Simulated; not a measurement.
# Geometry relaxation of Si₂H₄ClOF

Si₂H₄ClOF, computed with RKS PBE-D4/def2-SVP.

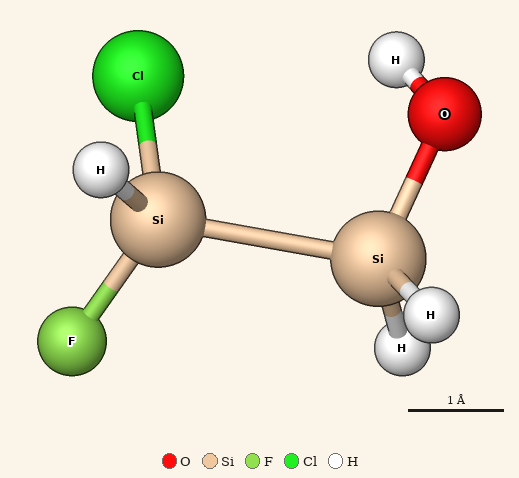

The structure as given in the input (ball-and-stick view, seen at a tilt). Bond lengths as drawn: Cl–Si 2.10 Å, F–Si 1.64 Å, H–O 0.98 Å, H–Si 1.50 to 1.51 Å, O–Si 1.69 Å and Si–Si 2.36 Å.

## Input
```yaml
crystal:
  periodic: [false, false, false]
  atoms:
    - { symbol: O, position_ang: [0.812324, 1.079199, 1.490742] }
    - { symbol: Si, position_ang: [1.103406, -0.122283, 0.345082] }
    - { symbol: Si, position_ang: [-1.00433, -0.559518, -0.613415] }
    - { symbol: F, position_ang: [-0.913159, -1.165603, -2.13358] }
    - { symbol: Cl, position_ang: [-1.817458, 1.373466, -0.730455] }
    - { symbol: H, position_ang: [0.169436, 1.744885, 1.178974] }
    - { symbol: H, position_ang: [2.031777, 0.301485, -0.766037] }
    - { symbol: H, position_ang: [1.695837, -1.293274, 1.06949] }
    - { symbol: H, position_ang: [-1.989333, -1.404657, 0.1421] }
basis:
  gaussian: { orbitals: def2-SVP }
hamiltonian:
  xc: pbe
  dispersion: d4
output:
  forces: true
relax:
  f_tol: 0.003
  max_steps: 120
```

Run as:
```bash
dft run input.yaml --threads 1 --pin off --max-ram 2560MiB --backend cpu --events-out ev --progress --plain --runs-dir out
```

## Log
```
The last accepted step is kept in [file] (removed where the run ends without a failure and the disk answers)
Engine: dft, aarch64-unknown-linux-gnu
Functional definition: PBE
  parameter kappa = 0.804
  parameter beta = 0.06672455060314922
  exchange = pbe_x(kappa = kappa, mu = beta*pi^2/3)
  correlation = pbe_c(beta = beta)
1110 factors; their error is unknown
mean field evaluation 1: about -33073.6261 eV, gradient 6.0e1 eV
mean field evaluation 2: about -33024.1929 eV, gradient 1.6e2 eV
mean field evaluation 4: about -33079.3850 eV, gradient 1.7e1 eV
mean field evaluation 8: about -33079.8905 eV, gradient 1.8e-1 eV
mean field evaluation 16: about -33079.8029 eV, gradient 7.5e-5 eV
mean field -33079.80286602 eV, -1215.6603330306 hartree, gradient 1.4e-5 eV, S^2 0.000000; 0 other end points of the search recorded, 0 dependent functions left out
the calculation of the forces begins
reference -33079.80290056 eV, -1215.6603342998 hartree; 33, 33 occupied and 69, 69 virtual orbitals, 1110 factors
relax step   1: F+E_penalty+E_count = -33080.03857092 eV  Δ(F+E_penalty+E_count) = +0.000e0 eV  max|allowed force component| = 2.584e-2 eV/Å  Δτ_max = 0.0000 Å  (27 SCF iters, accepted)
these checks for a lower state are left out or cut short: starts, cluster_reference, orbital_swaps, neighbouring_geometries, increment
1110 factors; their error is unknown
mean field -33079.80287615 eV, -1215.6603334028 hartree, gradient 1.5e-5 eV, S^2 0.000000; 0 other end points of the search recorded, 0 dependent functions left out
the calculation of the forces begins
reference -33079.80291068 eV, -1215.6603346719 hartree; 33, 33 occupied and 69, 69 virtual orbitals, 1110 factors
relax step   2: F+E_penalty+E_count = -33080.03859038 eV  Δ(F+E_penalty+E_count) = -1.946e-5 eV  max|allowed force component| = 1.301e-2 eV/Å  Δτ_max = 0.0034 Å  (22 SCF iters, accepted)
these checks for a lower state are left out or cut short: starts, cluster_reference, orbital_swaps, neighbouring_geometries, increment
1110 factors; their error is unknown
mean field -33079.80289346 eV, -1215.6603340389 hartree, gradient 5.5e-5 eV, S^2 0.000000; 0 other end points of the search recorded, 0 dependent functions left out
the calculation of the forces begins
reference -33079.80292800 eV, -1215.6603353081 hartree; 33, 33 occupied and 69, 69 virtual orbitals, 1110 factors
relax step   3: F+E_penalty+E_count = -33080.03859898 eV  Δ(F+E_penalty+E_count) = -8.595e-6 eV  max|allowed force component| = 5.778e-3 eV/Å  Δτ_max = 0.0010 Å  (20 SCF iters, accepted)
these checks for a lower state are left out or cut short: starts, cluster_reference, orbital_swaps, neighbouring_geometries, increment
1110 factors; their error is unknown
mean field evaluation 32: about -33079.8029 eV, gradient 6.5e-5 eV
mean field -33079.80291802 eV, -1215.6603349413 hartree, gradient 6.5e-5 eV, S^2 0.000000; 0 other end points of the search recorded, 0 dependent functions left out
the calculation of the forces begins
reference -33079.80295255 eV, -1215.6603362105 hartree; 33, 33 occupied and 69, 69 virtual orbitals, 1110 factors
relax step   4: F+E_penalty+E_count = -33080.03859997 eV  Δ(F+E_penalty+E_count) = -9.997e-7 eV  max|allowed force component| = 7.699e-3 eV/Å  Δτ_max = 0.0013 Å  (20 SCF iters, accepted)
these checks for a lower state are left out or cut short: starts, cluster_reference, orbital_swaps, neighbouring_geometries, increment
1110 factors; their error is unknown
mean field -33079.80292362 eV, -1215.6603351471 hartree, gradient 3.2e-5 eV, S^2 0.000000; 0 other end points of the search recorded, 0 dependent functions left out
the calculation of the forces begins
reference -33079.80295815 eV, -1215.6603364164 hartree; 33, 33 occupied and 69, 69 virtual orbitals, 1110 factors
relax step   5: F+E_penalty+E_count = -33080.03860360 eV  Δ(F+E_penalty+E_count) = -3.627e-6 eV  max|allowed force component| = 4.089e-3 eV/Å  Δτ_max = 0.0006 Å  (19 SCF iters, accepted)
these checks for a lower state are left out or cut short: starts, cluster_reference, orbital_swaps, neighbouring_geometries, increment
1110 factors; their error is unknown
mean field -33079.80292078 eV, -1215.6603350430 hartree, gradient 6.6e-5 eV, S^2 0.000000; 0 other end points of the search recorded, 0 dependent functions left out
the calculation of the forces begins
reference -33079.80295532 eV, -1215.6603363122 hartree; 33, 33 occupied and 69, 69 virtual orbitals, 1110 factors
relax step   6: F+E_penalty+E_count = -33080.03860558 eV  Δ(F+E_penalty+E_count) = -1.980e-6 eV  max|allowed force component| = 1.555e-3 eV/Å  Δτ_max = 0.0017 Å  (19 SCF iters, accepted)
```

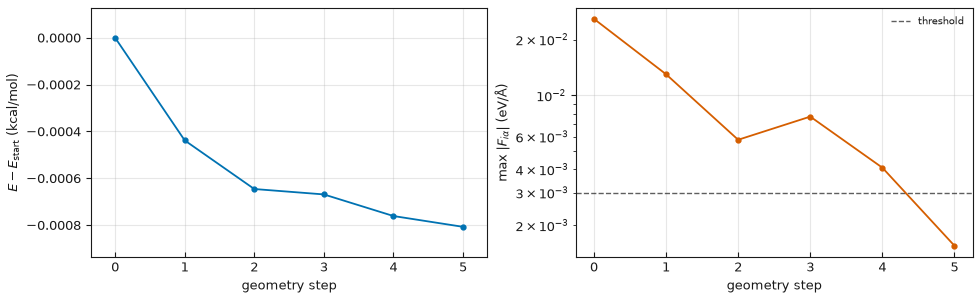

Progress of the relaxation, step by step (the first geometry is step 0 here and step 1 in the log). The atom that moves furthest after the best rigid fit is H6 (0.006 Å). By element the largest moves are H 0.006 Å, Cl 0.004 Å, F 0.003 Å, O 0.001 Å, Si 0.001 Å. Over 5 geometry steps the energy falls by next to nothing (0.0 kcal/mol). The largest force component goes from 0.026 to 0.0016 eV/Å. (Atoms are counted from 1 in the order of the input.)

```
1110 factors; their error is unknown
mean field -33079.80292078 eV, -1215.6603350430 hartree, gradient 6.6e-5 eV, S^2 0.000000; 1 other end points of the search recorded, 0 dependent functions left out
the calculation of the forces begins
reference -33079.80295532 eV, -1215.6603363122 hartree; 33, 33 occupied and 69, 69 virtual orbitals, 1110 factors
Total energy: -33080.03864012 eV, -1215.6689975689 hartree
Atom 0 at     0.813325     1.079945     1.490183 Å, force    -0.000811    -0.000137    -0.001555 eV/Å
Atom 1 at     1.102975    -0.122048     0.345994 Å, force     0.000530    -0.000006     0.000990 eV/Å
Atom 2 at    -1.004571    -0.560533    -0.613570 Å, force     0.000088     0.001357    -0.000785 eV/Å
Atom 3 at    -0.911980    -1.163432    -2.134858 Å, force     0.000057     0.000934     0.001529 eV/Å
Atom 4 at    -1.820026     1.371589    -0.727297 Å, force     0.000302    -0.001555    -0.000002 eV/Å
Atom 5 at     0.174022     1.749354     1.178252 Å, force     0.000413    -0.000413     0.000381 eV/Å
Atom 6 at     2.030395     0.299476    -0.766563 Å, force    -0.000061    -0.000048    -0.000373 eV/Å
Atom 7 at     1.693876    -1.292945     1.071819 Å, force    -0.000300     0.000046    -0.000038 eV/Å
Atom 8 at    -1.989516    -1.407707     0.138939 Å, force    -0.000219    -0.000176    -0.000147 eV/Å
Dipole moment:     0.007173    -0.047076     0.102160 e Å
```

## Trajectory as extended XYZ (Å, eV, eV/Å), 6 frames, from step=1 to step=6
```
9
Properties=species:S:1:pos:R:3:forces:R:3 step=1 energy=-33080.03857
O     0.8123    1.0792    1.4907    0.0086  -0.0258  -0.0122
Si    1.1034   -0.1223    0.3451    0.0072   0.0180   0.0150
Si   -1.0043   -0.5595   -0.6134   -0.0044  -0.0052  -0.0023
F    -0.9132   -1.1656   -2.1336   -0.0012   0.0022   0.0041
Cl   -1.8175    1.3735   -0.7305    0.0005  -0.0043   0.0011
H     0.1694    1.7449    1.1790   -0.0072   0.0129  -0.0018
H     2.0318    0.3015   -0.7660   -0.0041  -0.0013  -0.0003
H     1.6958   -1.2933    1.0695   -0.0024  -0.0011   0.0008
H    -1.9893   -1.4047    0.1421    0.0030   0.0047  -0.0045
9
Properties=species:S:1:pos:R:3:forces:R:3 step=2 energy=-33080.03859
O     0.8121    1.0790    1.4914    0.0031  -0.0130  -0.0126
Si    1.1036   -0.1218    0.3455   -0.0010   0.0059   0.0098
Si   -1.0039   -0.5606   -0.6135   -0.0041   0.0009  -0.0021
F    -0.9135   -1.1653   -2.1342    0.0015  -0.0004   0.0024
Cl   -1.8176    1.3720   -0.7295   -0.0012   0.0024   0.0004
H     0.1719    1.7471    1.1785   -0.0014   0.0039   0.0016
H     2.0309    0.3020   -0.7663   -0.0005  -0.0005   0.0009
H     1.6945   -1.2936    1.0699    0.0014   0.0016   0.0006
H    -1.9896   -1.4052    0.1411    0.0022  -0.0007  -0.0010
9
Properties=species:S:1:pos:R:3:forces:R:3 step=3 energy=-33080.03860
O     0.8121    1.0786    1.4912   -0.0014  -0.0006  -0.0058
Si    1.1034   -0.1219    0.3457   -0.0017  -0.0002   0.0030
Si   -1.0043   -0.5603   -0.6135    0.0015   0.0003  -0.0003
F    -0.9125   -1.1652   -2.1339   -0.0006   0.0004   0.0004
Cl   -1.8184    1.3722   -0.7294   -0.0004   0.0003  -0.0001
H     0.1727    1.7475    1.1783    0.0016   0.0004   0.0034
H     2.0304    0.3018   -0.7664    0.0006  -0.0005  -0.0002
H     1.6946   -1.2935    1.0701    0.0008   0.0007   0.0001
H    -1.9896   -1.4055    0.1407   -0.0003  -0.0009  -0.0005
9
Properties=species:S:1:pos:R:3:forces:R:3 step=4 energy=-33080.03860
O     0.8124    1.0790    1.4909    0.0020  -0.0044  -0.0044
Si    1.1034   -0.1221    0.3457   -0.0033   0.0043   0.0040
Si   -1.0042   -0.5605   -0.6135   -0.0040   0.0077  -0.0013
F    -0.9123   -1.1647   -2.1343    0.0001   0.0000   0.0007
Cl   -1.8195    1.3721   -0.7290    0.0038  -0.0071   0.0008
H     0.1734    1.7486    1.1787    0.0000  -0.0001   0.0002
H     2.0305    0.3010   -0.7665    0.0005  -0.0006   0.0002
H     1.6943   -1.2935    1.0707    0.0006   0.0011   0.0001
H    -1.9895   -1.4062    0.1402    0.0004  -0.0009  -0.0004
9
Properties=species:S:1:pos:R:3:forces:R:3 step=5 energy=-33080.03860
O     0.8129    1.0791    1.4908   -0.0020   0.0014  -0.0013
Si    1.1030   -0.1220    0.3459    0.0006  -0.0002   0.0003
Si   -1.0045   -0.5605   -0.6136   -0.0010   0.0041   0.0001
F    -0.9122   -1.1645   -2.1344    0.0001   0.0000   0.0001
Cl   -1.8195    1.3718   -0.7289    0.0013  -0.0032   0.0005
H     0.1739    1.7489    1.1789    0.0011  -0.0009   0.0011
H     2.0301    0.3008   -0.7664    0.0003  -0.0004  -0.0008
H     1.6944   -1.2932    1.0709   -0.0001  -0.0001   0.0002
H    -1.9897   -1.4066    0.1398   -0.0005  -0.0007  -0.0002
9
Properties=species:S:1:pos:R:3:forces:R:3 step=6 energy=-33080.03861
O     0.8133    1.0799    1.4902   -0.0008  -0.0001  -0.0016
Si    1.1030   -0.1220    0.3460    0.0005   0.0000   0.0010
Si   -1.0046   -0.5605   -0.6136    0.0001   0.0014  -0.0008
F    -0.9120   -1.1634   -2.1349    0.0001   0.0009   0.0015
Cl   -1.8200    1.3716   -0.7273    0.0003  -0.0016   0.0000
H     0.1740    1.7494    1.1783    0.0004  -0.0004   0.0004
H     2.0304    0.2995   -0.7666   -0.0001   0.0000  -0.0004
H     1.6939   -1.2929    1.0718   -0.0003   0.0000   0.0000
H    -1.9895   -1.4077    0.1389   -0.0002  -0.0002  -0.0001
```

## Summary

```tsv
quantity	value
outcome	converged
total energy	−33080.0386 eV
mean-field energy	−33079.8030 eV
largest force (length of the vector) at the end	0.002 eV/Å
hardware	1 thread of Arm Neoverse V2, 24 GiB of memory available, shared host
wall time	21 s
peak memory	0.15 GiB
```
